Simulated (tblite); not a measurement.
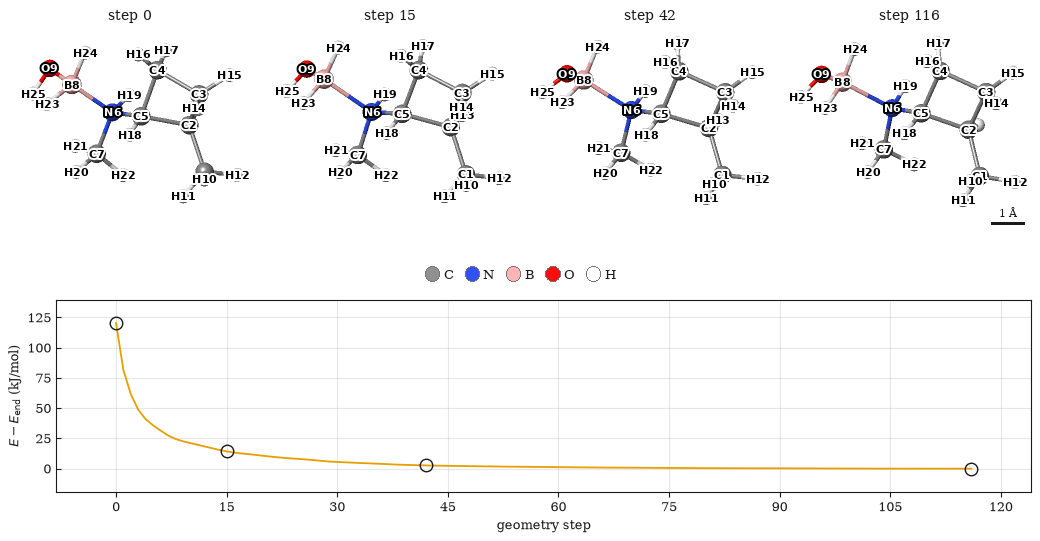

Frames of a relaxation of C₆H₁₆BNO, marked on the history of the run. A ball-and-stick model, seen from a free direction.

Computed with GFN2-xTB geometry optimisation, gas phase in tblite 0.8.0. 

Describe the path.

The largest move after the best rigid fit is that of H14, 0.75 Å. By element the largest moves are H 0.75 Å, C 0.36 Å, O 0.31 Å, B 0.30 Å, N 0.13 Å. Among the contacts that change: N6–B8 1.539 → 1.756 Å, B8–O9 1.478 → 1.420 Å, O9–H25 0.992 → 0.954 Å, C7–H20 1.122 → 1.089 Å. Among the angles between lasting bonds that change: N6–C5–H18 118.1° → 107.4°, H16–C4–H17 117.8° → 108.7°, N6–B8–H23 112.2° → 103.0°. Among other motions, torsion angles change about C1–C2 by about 25°, B8–O9 by about 20°, C2–C3 by about 20°. The energy falls by 120.4 kJ/mol in 116 geometry steps. From step 0 to 15: B8 moves most (0.29 Å), energy −106.1 kJ/mol. From step 15 to 42: H atoms move most (0.39 Å), energy −11.6 kJ/mol. From step 42 to 116: H atoms move most (0.27 Å), energy −2.70 kJ/mol.

| step | E − E(0), kJ/mol |
| --- | --- |
| 0 | 0.00 |
| 1 | -38.96 |
| 2 | -58.74 |
| 3 | -71.58 |
| 4 | -79.38 |
| 5 | -84.43 |
| 6 | -88.68 |
| 7 | -92.77 |
| 8 | -95.69 |
| 9 | -97.66 |
| 10 | -99.12 |
| 16 | -107.10 |
| 21 | -110.46 |
| 27 | -113.46 |
| 32 | -115.41 |
| 38 | -116.99 |
| 43 | -117.85 |
| 49 | -118.39 |
| 55 | -118.83 |
| 60 | -119.14 |
| 66 | -119.47 |
| 71 | -119.65 |
| 77 | -119.87 |
| 83 | -120.04 |
| 88 | -120.11 |
| 94 | -120.19 |
| 99 | -120.28 |
| 105 | -120.37 |
| 110 | -120.39 |
| 116 | -120.41 |

Cost: the GFN2-xTB geometry optimisation behind this (25 atoms in its input) took 1 s of wall time on one thread of Arm Neoverse V1, with a peak memory of 0.18 GiB. The host was shared with other jobs.
